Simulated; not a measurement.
## BNH₄OF₂: geometry relaxation

- system: BNH₄OF₂
- method: RKS LDA/def2-SVP

The input holds or restrains some coordinates. It belongs to a series of runs on one base structure; here: pulled along the bonds that form and break, towards end A.

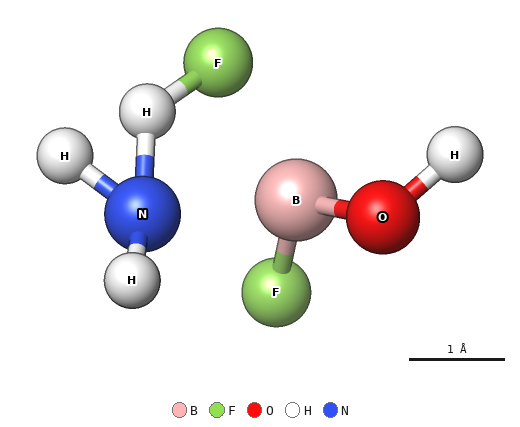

The starting structure (ball-and-stick view, seen at a tilt).

Results in brief:

- outcome: converged under the restraints of the input
- total energy: −9640.1750 eV
- mean-field energy: −9640.1750 eV
- largest force (length of the vector) at the end, held atoms and coordinates included: 0.657 eV/Å
- hardware: 2 threads of Intel Xeon (Sapphire Rapids), 32 GiB of memory available, shared host
- wall time: 9.6 s (CPU time 17 s)
- peak memory: 0.16 GiB

Input file:
```yaml
crystal:
  periodic: [false, false, false]
  atoms:
    - { symbol: B, position_ang: [0.0, 0.0, 0.0] }
    - { symbol: F, position_ang: [0.0, 0.0, 1.67] }
    - { symbol: F, position_ang: [1.1431, 0.0, -0.66] }
    - { symbol: O, position_ang: [-1.2211, 0.0, -0.705] }
    - { symbol: H, position_ang: [-1.7308, -0.8467, -0.4965] }
    - { symbol: "N", position_ang: [0.0829, 1.7537, 0.5833] }
    - { symbol: H, position_ang: [0.4765, 1.9752, 1.5423] }
    - { symbol: H, position_ang: [-0.2631, 2.537, -0.0414] }
    - { symbol: H, position_ang: [0.0507, 1.0726, 1.5337] }
basis:
  gaussian: { orbitals: def2-SVP }
hamiltonian:
  xc: lda
relax:
  f_tol: 0.15
  max_steps: 25
  restrain:
    - { distance: [0, 5], at: 2.75, k: 30.0 }
    - { distance: [8, 1], at: 2.12, k: 30.0 }
    - { distance: [0, 1], at: 1.32, k: 30.0 }
    - { distance: [8, 5], at: 1.06, k: 30.0 }
output:
  orbitals: {}
```

Run as:
```bash
dft run input.yaml --threads 2 --pin off --max-ram 3072MiB --backend cpu --events-out ev --progress --plain --runs-dir out
```

What the program printed:
```
The last accepted step is kept in [file] (removed where the run ends without a failure and the disk answers)
Engine: dft, x86_64-unknown-linux-gnu
Functional definition: SPW92
  exchange = slater_x
  correlation = pw_c
997 factors; their error is unknown
mean field evaluation 1: about -9623.8913 eV, gradient 8.0e1 eV
mean field evaluation 2: about -9551.4595 eV, gradient 1.6e2 eV
mean field evaluation 4: about -9635.2105 eV, gradient 1.5e1 eV
mean field evaluation 8: about -9635.6332 eV, gradient 1.8e-1 eV
mean field evaluation 16: about -9635.5877 eV, gradient 2.2e-3 eV
mean field -9635.58766362 eV, -354.1013154023 hartree, gradient 1.3e-5 eV, S^2 0.000000; 0 other end points of the search recorded, 0 dependent functions left out
the calculation of the forces begins
reference -9635.58769229 eV, -354.1013164556 hartree; 21, 21 occupied and 69, 69 virtual orbitals, 997 factors
relax step   1: F+E_penalty+E_count = -9635.58766362 eV  Δ(F+E_penalty+E_count) = +0.000e0 eV  max|allowed force component| = 6.573e0 eV/Å  E_restraint = 30.31624550 eV  max|allowed force component, restraints' pulls added| = 3.649e1 eV/Å  Δτ_max = 0.0000 Å  (29 SCF iters, accepted)
  distance B 0 - N 5 = 1.8500 Å
  distance H 8 - F 1 = 1.0824 Å
  distance B 0 - F 1 = 1.6700 Å
  distance H 8 - N 5 = 1.1697 Å
these checks for a lower state are left out or cut short: starts, cluster_reference, orbital_swaps, neighbouring_geometries, increment
997 factors; their error is unknown
mean field -9636.05478791 eV, -354.1184819030 hartree, gradient 1.1e-5 eV, S^2 0.000000; 0 other end points of the search recorded, 0 dependent functions left out
[... from here on the field's lines of each further geometry are left out, up to the last ...]
relax step   2: F+E_penalty+E_count = -9636.05478791 eV  Δ(F+E_penalty+E_count) = -4.671e-1 eV  max|allowed force component| = 4.715e0 eV/Å  E_restraint = 15.89396897 eV  max|allowed force component, restraints' pulls added| = 2.425e1 eV/Å  Δτ_max = 0.1947 Å  (33 SCF iters, accepted)
relax step   3: F+E_penalty+E_count = -9636.55255237 eV  Δ(F+E_penalty+E_count) = -4.978e-1 eV  max|allowed force component| = 5.131e0 eV/Å  E_restraint = 5.91766800 eV  max|allowed force component, restraints' pulls added| = 1.424e1 eV/Å  Δτ_max = 0.1949 Å  (33 SCF iters, accepted)
relax step   4: F+E_penalty+E_count = -9637.60969065 eV  Δ(F+E_penalty+E_count) = -1.057e0 eV  max|allowed force component| = 4.064e0 eV/Å  E_restraint = 1.18291565 eV  max|allowed force component, restraints' pulls added| = 6.017e0 eV/Å  Δτ_max = 0.1949 Å  (33 SCF iters, accepted)
relax step   5: F+E_penalty+E_count = -9638.90876212 eV  Δ(F+E_penalty+E_count) = -1.299e0 eV  max|allowed force component| = 3.495e0 eV/Å  E_restraint = 0.07588415 eV  max|allowed force component, restraints' pulls added| = 4.012e0 eV/Å  Δτ_max = 0.1950 Å  (33 SCF iters, accepted)
relax step   6: F+E_penalty+E_count = -9639.71551624 eV  Δ(F+E_penalty+E_count) = -8.068e-1 eV  max|allowed force component| = 2.058e0 eV/Å  E_restraint = 0.02969588 eV  max|allowed force component, restraints' pulls added| = 2.118e0 eV/Å  Δτ_max = 0.1949 Å  (31 SCF iters, accepted)
relax step   7: F+E_penalty+E_count = -9639.89193104 eV  Δ(F+E_penalty+E_count) = -1.764e-1 eV  max|allowed force component| = 1.024e0 eV/Å  E_restraint = 0.01561457 eV  max|allowed force component, restraints' pulls added| = 1.139e0 eV/Å  Δτ_max = 0.2000 Å  (27 SCF iters, accepted)
relax step   8: F+E_penalty+E_count = -9640.06894693 eV  Δ(F+E_penalty+E_count) = -1.770e-1 eV  max|allowed force component| = 4.392e-1 eV/Å  E_restraint = 0.01308493 eV  max|allowed force component, restraints' pulls added| = 6.222e-1 eV/Å  Δτ_max = 0.2000 Å  (32 SCF iters, accepted)
relax step   9: F+E_penalty+E_count = -9640.09779551 eV  Δ(F+E_penalty+E_count) = -2.885e-2 eV  max|allowed force component| = 1.369e0 eV/Å  E_restraint = 0.01113101 eV  max|allowed force component, restraints' pulls added| = 1.406e0 eV/Å  Δτ_max = 0.1977 Å  (26 SCF iters, accepted)
relax step  10: F+E_penalty+E_count = -9640.12905268 eV  Δ(F+E_penalty+E_count) = -3.126e-2 eV  max|allowed force component| = 8.619e-1 eV/Å  E_restraint = 0.00815569 eV  max|allowed force component, restraints' pulls added| = 1.051e0 eV/Å  Δτ_max = 0.1949 Å  (26 SCF iters, accepted)
the calculation of the forces begins
reference -9640.17504689 eV, -354.2698986280 hartree; 21, 21 occupied and 69, 69 virtual orbitals, 997 factors
relax step  11: F+E_penalty+E_count = -9640.17501784 eV  Δ(F+E_penalty+E_count) = -4.597e-2 eV  max|allowed force component| = 5.929e-1 eV/Å  E_restraint = 0.00705034 eV  max|allowed force component, restraints' pulls added| = 9.217e-2 eV/Å  Δτ_max = 0.1695 Å  (26 SCF iters, accepted)
```

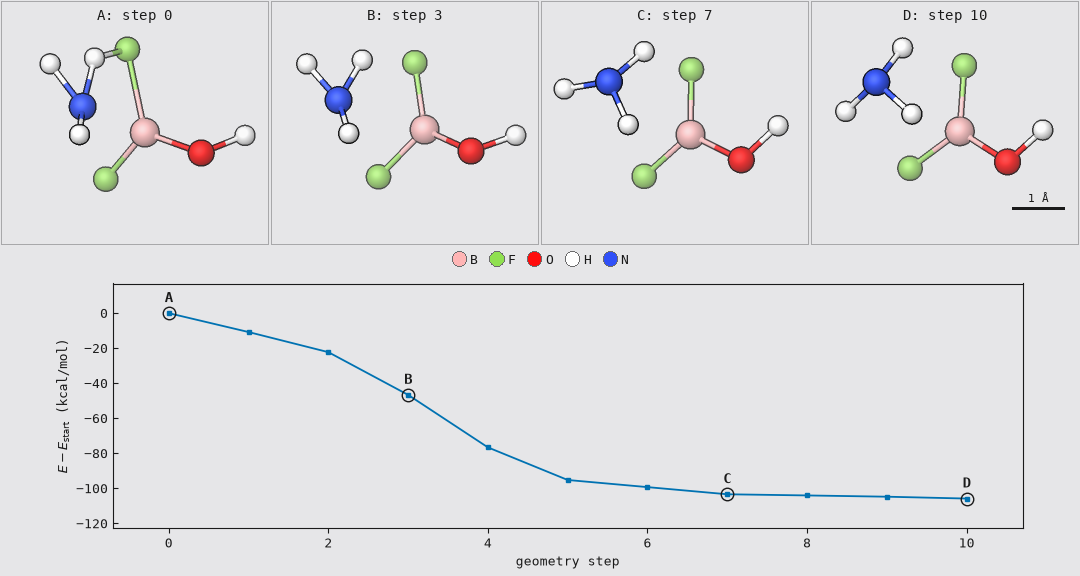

Frames of the restrained relaxation (ball-and-stick view, seen at a tilt) above the curves, on which the letters mark them (the first geometry is step 0 here and step 1 in the log).

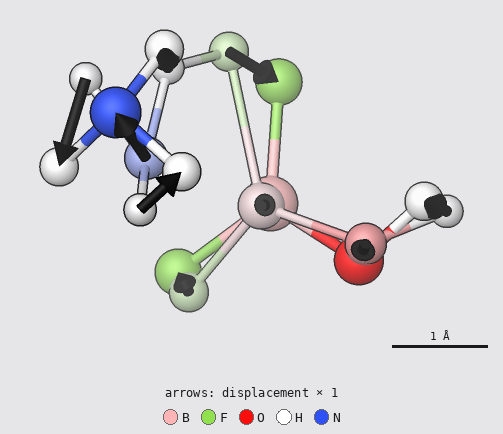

Start (faint) and end (solid) with the displacements as black arrows, at true length (ball-and-stick view, seen at a tilt). The two geometries are laid on each other by the best rigid fit. After 10 geometry steps the energy has fallen by 105.8 kcal/mol. The largest force component goes from 6.6 to 0.59 eV/Å. The atom that moves furthest after the best rigid fit is H7 (0.97 Å). Largest moves by element: H 0.97 Å, F 0.74 Å, N 0.71 Å, O 0.35 Å, B 0.29 Å. Among the contacts that change: F2–H9 1.082 → 2.125 Å, B1–F2 1.670 → 1.328 Å, N6–H9 1.170 → 1.042 Å, B1–O4 1.410 → 1.344 Å. Bonds break: F2–H9 (1.08 → 2.13 Å). Among the angles that change: H7–N6–H9 52.9° → 106.8°, H8–N6–H9 154.2° → 107.6°, H7–N6–H8 120.0° → 107.6°. (Atoms are counted from 1 in the order of the input.)

```
  distance B 0 - N 5 = 2.7437 Å
  distance H 8 - F 1 = 2.1253 Å
  distance B 0 - F 1 = 1.3278 Å
  distance H 8 - N 5 = 1.0415 Å
997 factors; their error is unknown
mean field -9640.17501784 eV, -354.2698975604 hartree, gradient 1.7e-5 eV, S^2 0.000000; 1 other end points of the search recorded, 0 dependent functions left out
the calculation of the forces begins
reference -9640.17504689 eV, -354.2698986280 hartree; 21, 21 occupied and 69, 69 virtual orbitals, 997 factors
Total energy: -9640.17504689 eV, -354.2698986280 hartree
Atom 0 at     0.085082    -0.275205     0.041688 Å, force     0.025746     0.214922    -0.123131 eV/Å
Atom 1 at    -0.142985    -0.641860     1.297300 Å, force    -0.043914    -0.186654     0.215581 eV/Å
Atom 2 at     1.334884    -0.113547    -0.345357 Å, force     0.036004     0.010402     0.002421 eV/Å
Atom 3 at    -0.905326    -0.181821    -0.861437 Å, force    -0.020959     0.039682    -0.025908 eV/Å
Atom 4 at    -1.782728    -0.353793    -0.472811 Å, force    -0.008702    -0.022489    -0.006128 eV/Å
Atom 5 at    -0.043790     2.261947     1.078077 Å, force    -0.122751    -0.592879     0.253809 eV/Å
Atom 6 at     0.923226     2.128535     0.756627 Å, force     0.040352     0.019756    -0.047048 eV/Å
Atom 7 at    -0.654218     2.223147     0.252197 Å, force    -0.014133     0.019203    -0.037992 eV/Å
Atom 8 at    -0.275947     1.444398     1.680116 Å, force     0.108358     0.498057    -0.231604 eV/Å
Dipole moment:    -0.389864    -0.215450    -0.062007 e Å
```

Trajectory as extended XYZ (Å, eV, eV/Å), 11 frames, from step=1 to step=11:
```
9
Properties=species:S:1:pos:R:3:forces:R:3 step=1 energy=-9635.58766
B     0.0000    0.0000    0.0000   -0.9532   6.5735   0.3222
F     0.0000    0.0000    1.6700    0.2894  -5.6456   0.4108
F     1.1431    0.0000   -0.6600    0.4706  -2.2438   0.2992
O    -1.2211    0.0000   -0.7050    0.6782  -2.8582   1.8539
H    -1.7308   -0.8467   -0.4965    0.4599   1.2486  -0.4804
N     0.0829    1.7537    0.5833    0.0373   1.6450  -2.1058
H     0.4765    1.9752    1.5423    1.6876   3.1906  -1.4758
H    -0.2631    2.5370   -0.0414    0.2774  -0.7265   1.6957
H     0.0507    1.0726    1.5337   -2.9470  -1.1834  -0.5198
9
Properties=species:S:1:pos:R:3:forces:R:3 step=2 energy=-9636.05479
B    -0.0049   -0.1113    0.0154   -0.3692   4.7154   1.1804
F    -0.0013   -0.1830    1.6035    0.2538  -2.2088  -2.3650
F     1.1425   -0.0323   -0.6513   -0.2346  -1.6881   0.7184
O    -1.2117   -0.0272   -0.6858    1.2195  -1.9766   1.4473
H    -1.7355   -0.8447   -0.5015   -0.1181   0.5546  -0.1632
N     0.0934    1.8971    0.6255    1.0135  -2.8113   1.0098
H     0.5070    2.0395    1.5475    2.8374   4.3963  -0.1336
H    -0.2693    2.5693   -0.0301   -0.8104   0.7909   0.7588
H     0.0180    1.1844    1.5033   -3.7918  -1.7724  -2.4529
9
Properties=species:S:1:pos:R:3:forces:R:3 step=3 energy=-9636.55255
B    -0.0103   -0.2343    0.0384    0.2573   3.7036   1.0950
F     0.0061   -0.3523    1.5072    0.0956  -1.3027  -3.0273
F     1.1345   -0.0481   -0.6374   -0.6888  -1.4678   0.9711
O    -1.1952   -0.0474   -0.6683    1.3506  -1.6382   1.1264
H    -1.7415   -0.8400   -0.5023   -0.5643   0.1871  -0.0244
N     0.1122    2.0050    0.6811    1.0661  -3.1154   1.1338
H     0.5518    2.1020    1.5597    3.9822   5.1305   0.9192
H    -0.2814    2.5840   -0.0247   -1.0659   0.9072   0.3164
H    -0.0380    1.3230    1.4728   -4.4328  -2.4044  -2.5103
9
Properties=species:S:1:pos:R:3:forces:R:3 step=4 energy=-9637.60969
B    -0.0083   -0.3326    0.0507    0.3148   3.3482  -0.5145
F     0.0220   -0.5127    1.3976    0.0023  -0.9481  -1.1208
F     1.1212   -0.0762   -0.6184   -0.3599  -1.2240   0.7326
O    -1.1728   -0.0767   -0.6551    1.0274  -1.4780   0.7867
H    -1.7557   -0.8392   -0.4984   -0.7158   0.0971   0.0311
N     0.1314    2.1055    0.7348    0.7036  -2.6920   1.3798
H     0.6342    2.1970    1.5832    3.3427   4.0635   0.2598
H    -0.2958    2.6016   -0.0251   -0.5836   0.5915   0.4556
H    -0.1380    1.4250    1.4571   -3.7314  -1.7582  -2.0103
9
Properties=species:S:1:pos:R:3:forces:R:3 step=5 energy=-9638.90876
B     0.0048   -0.3637    0.0293    0.0030   2.2925  -1.1855
F     0.0453   -0.6321    1.3187   -0.1136  -0.7418   0.3776
F     1.1339   -0.1492   -0.6200    0.1694  -0.5834   0.2146
O    -1.1519   -0.1371   -0.6729    0.5440  -1.0746   0.4592
H    -1.7905   -0.8467   -0.4764   -0.4077   0.2407   0.1053
N     0.1259    2.1967    0.8103   -0.0490  -3.4949   3.2558
H     0.7759    2.3307    1.5926    1.0014   2.0434  -1.3752
H    -0.2900    2.6333   -0.0002   -0.0016   0.5089   0.3396
H    -0.3153    1.4599    1.4449   -1.1459   0.8092  -2.1913
9
Properties=species:S:1:pos:R:3:forces:R:3 step=6 energy=-9639.71552
B     0.0215   -0.3251    0.0040   -0.1474   0.5496  -1.6386
F     0.0275   -0.6653    1.2623   -0.1313  -0.4281   1.2030
F     1.1753   -0.2497   -0.6300    0.1338   0.1391   0.0808
O    -1.1240   -0.2223   -0.7307   -0.0343  -0.6690   0.4498
H    -1.8262   -0.8464   -0.4223    0.3564   0.6767  -0.0242
N     0.0850    2.2487    0.9696   -1.8773  -2.0577   0.0191
H     0.8994    2.4594    1.5142    0.7231   0.5570  -0.1969
H    -0.2673    2.6543    0.0928    0.5623   0.0330   0.5940
H    -0.4529    1.4382    1.3666    0.4147   1.1995  -0.4870
9
Properties=species:S:1:pos:R:3:forces:R:3 step=7 energy=-9639.89193
B     0.0632   -0.3322   -0.0089   -0.1135   0.6403  -1.0239
F    -0.0025   -0.6483    1.2675   -0.0574  -0.3702   0.6598
F     1.2505   -0.2994   -0.5932   -0.1820   0.1034   0.1858
O    -1.0578   -0.1885   -0.7697   -0.1221  -0.7463   0.4424
H    -1.8228   -0.6989   -0.3992    0.5242   0.6385  -0.1606
N     0.0135    2.2226    1.0037   -0.6772  -0.9874   0.3385
H     0.9619    2.4121    1.3302   -0.1528   0.0301  -0.3874
H    -0.3860    2.5924    0.1365    0.3798  -0.0762   0.2735
H    -0.4818    1.4321    1.4595    0.4011   0.7678  -0.3281
9
Properties=species:S:1:pos:R:3:forces:R:3 step=8 energy=-9640.06895
B     0.0708   -0.2868   -0.0170    0.0904   0.1753  -0.3797
F    -0.0441   -0.6398    1.2590    0.0053  -0.1848   0.2504
F     1.2860   -0.1828   -0.5339   -0.3281   0.1017   0.1306
O    -1.0199   -0.2159   -0.8145    0.0027  -0.2130   0.3082
H    -1.8172   -0.5477   -0.3433    0.2683   0.2699  -0.1965
N    -0.0544    2.2357    1.0546    0.1009  -0.1971   0.4392
H     0.9657    2.3113    1.1778   -0.3688  -0.1834  -0.2137
H    -0.3849    2.3954    0.1019    0.0095  -0.1604  -0.0184
H    -0.4639    1.4224    1.5418    0.2198   0.3916  -0.3200
9
Properties=species:S:1:pos:R:3:forces:R:3 step=9 energy=-9640.09780
B     0.0826   -0.2666   -0.0035    0.3082   0.1931  -0.2441
F    -0.0550   -0.6422    1.2636    0.0466  -0.1774   0.2107
F     1.3072   -0.0790   -0.4789   -0.4080  -0.0291   0.1383
O    -0.9850   -0.2046   -0.8215   -0.3308  -0.1014   0.3324
H    -1.8061   -0.4371   -0.3236    0.4119   0.1608  -0.3635
N    -0.0922    2.2582    1.0841    1.1567  -0.3090  -0.6429
H     0.9682    2.1708    1.0386   -1.3693   0.0005   0.1604
H    -0.4134    2.2661    0.0902   -0.0155  -0.1003   0.6669
H    -0.4682    1.4261    1.5774    0.2003   0.3628  -0.2583
9
Properties=species:S:1:pos:R:3:forces:R:3 step=10 energy=-9640.12905
B     0.0976   -0.2703    0.0192    0.0088   0.3028  -0.2902
F    -0.0794   -0.6288    1.2851    0.0053  -0.2335   0.2224
F     1.3340   -0.1083   -0.4230   -0.2135   0.0039   0.0738
O    -0.9436   -0.1829   -0.8342   -0.0750  -0.1455   0.2364
H    -1.7854   -0.4237   -0.3888    0.2491   0.1244  -0.1816
N    -0.0459    2.2572    1.0875   -0.0828  -0.4795  -0.7759
H     0.9670    2.0724    0.8915   -0.8353   0.0937   0.0355
H    -0.5751    2.3306    0.1776    0.6570  -0.1081   0.8619
H    -0.4310    1.4456    1.6115    0.2864   0.4416  -0.1824
9
Properties=species:S:1:pos:R:3:forces:R:3 step=11 energy=-9640.17502
B     0.0851   -0.2752    0.0417    0.0257   0.2149  -0.1231
F    -0.1430   -0.6419    1.2973   -0.0439  -0.1867   0.2156
F     1.3349   -0.1135   -0.3454    0.0360   0.0104   0.0024
O    -0.9053   -0.1818   -0.8614   -0.0210   0.0397  -0.0259
H    -1.7827   -0.3538   -0.4728   -0.0087  -0.0225  -0.0061
N    -0.0438    2.2619    1.0781   -0.1228  -0.5929   0.2538
H     0.9232    2.1285    0.7566    0.0404   0.0198  -0.0470
H    -0.6542    2.2231    0.2522   -0.0141   0.0192  -0.0380
H    -0.2759    1.4444    1.6801    0.1084   0.4981  -0.2316
```

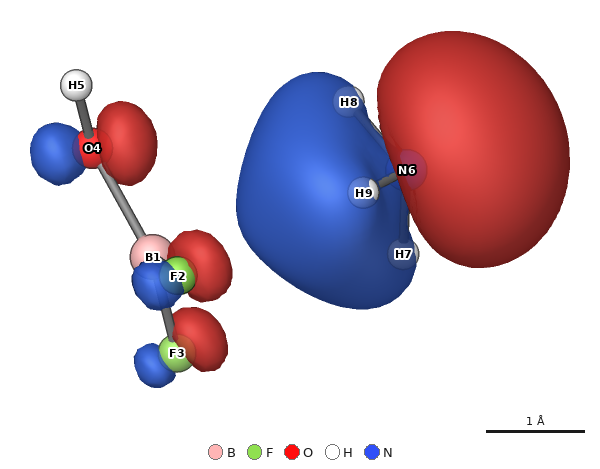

One frontier orbital at ±0.1 Å⁻³ᐟ² (blue and red are the two phases), seen face on. The HOMO, at −6.07 eV.

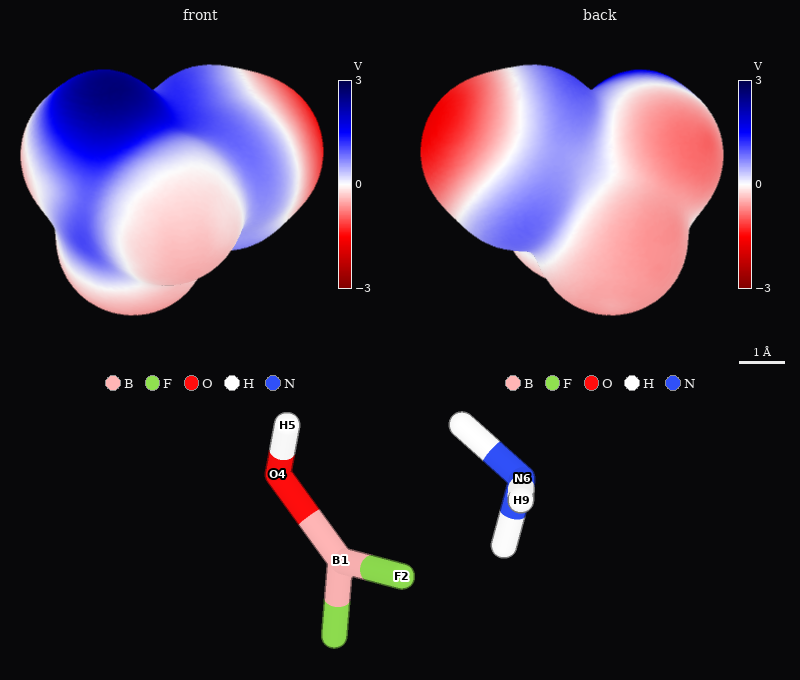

The molecular electrostatic potential painted on the density surface at 0.001 e/bohr³, seen at a tilt and from behind; red is negative and blue positive. The bare structure is drawn below in the same view. A positive charge is drawn to the negative regions and a negative charge to the positive ones.
